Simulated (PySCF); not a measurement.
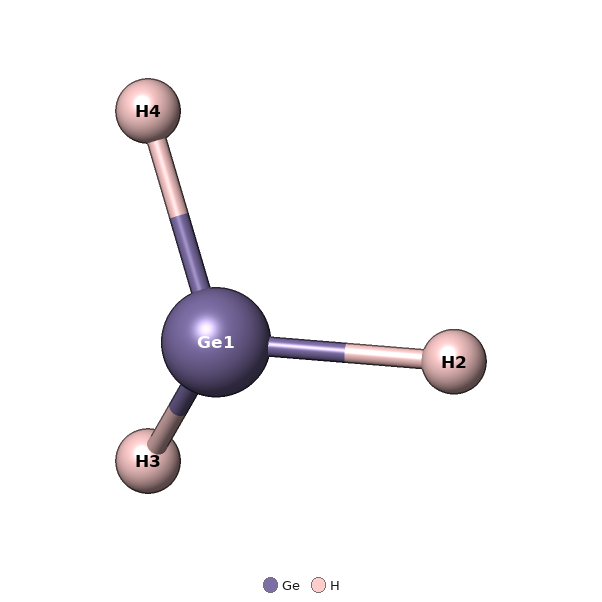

State: neutral, doublet. Harmonic vibrations computed with UKS-based PBE0, Ge def2-TZVP, H def2-TZVP; non-relativistic; density fitting (PySCF 2.14.0) at a stationary point of the same level.

How many imaginary frequencies does it have?

A minimum: no imaginary frequency, and the lowest mode lies at 694 cm⁻¹.

How many vibrational modes are there, and where do they lie?

6 modes: 694, 855, 855, 2111, 2151, 2151 cm⁻¹.

The PySCF run behind this (4 atoms in its input) took 22 s on 2 threads of Arm Neoverse N1. The host was shared with other jobs.
